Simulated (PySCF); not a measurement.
```xyz
16

F     0.6865   -0.4128   -2.3445
Si    0.4135   -1.1101   -0.8885
C    -1.3393   -0.7152   -0.3698
C    -1.4055    0.7116    0.1880
O    -0.4798    0.9504    1.2162
C     0.8548    1.0710    0.7976
C     1.4841   -0.2669    0.3919
H     0.6908   -2.5651   -1.0532
H    -1.6518   -1.4310    0.4100
H    -2.0375   -0.8312   -1.2154
H    -2.3983    0.9099    0.6205
H    -1.2572    1.4413   -0.6351
H     0.9262    1.7899   -0.0448
H     1.4010    1.5120    1.6457
H     1.5489   -0.9231    1.2775
H     2.5125   -0.1183    0.0233
```

Geometry: PBE0-D3(BJ)/def2-SVP.

Computed with B3LYP/def2-SVPD, SCF density, gas phase (PySCF 2.14.0).

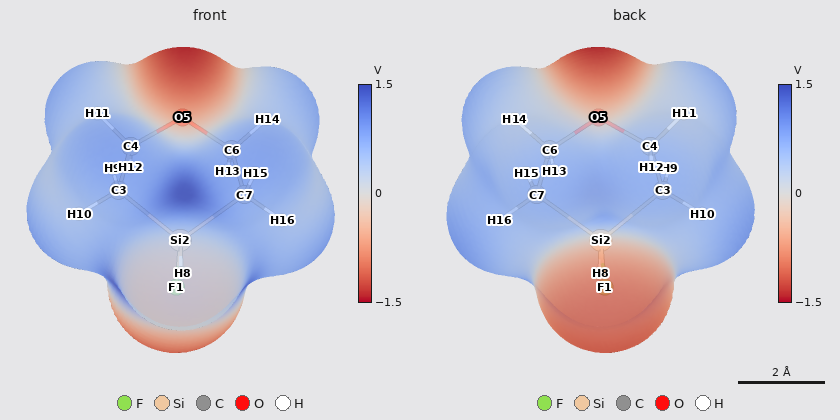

C₄H₉FOSi (SMILES F[SiH]1CCOCC1). The electrostatic potential painted on the density surface at 0.002 e/bohr³, seen from the front and from behind; red is negative and blue positive.

Where is the surface potential most negative and most positive?

Answer. The most negative region (about −1.4 V) lies over O5, the most positive (about +1.3 V) over Si2. O5 is a likely acceptor of a hydrogen bond.

Timing: the TDDFT B3LYP/def2-SVPD run behind this (16 atoms in its input) took 6.9 min of wall time on one thread of Arm Neoverse N1, with a peak memory of 0.88 GiB. The host was shared with other jobs, which can slow a run.
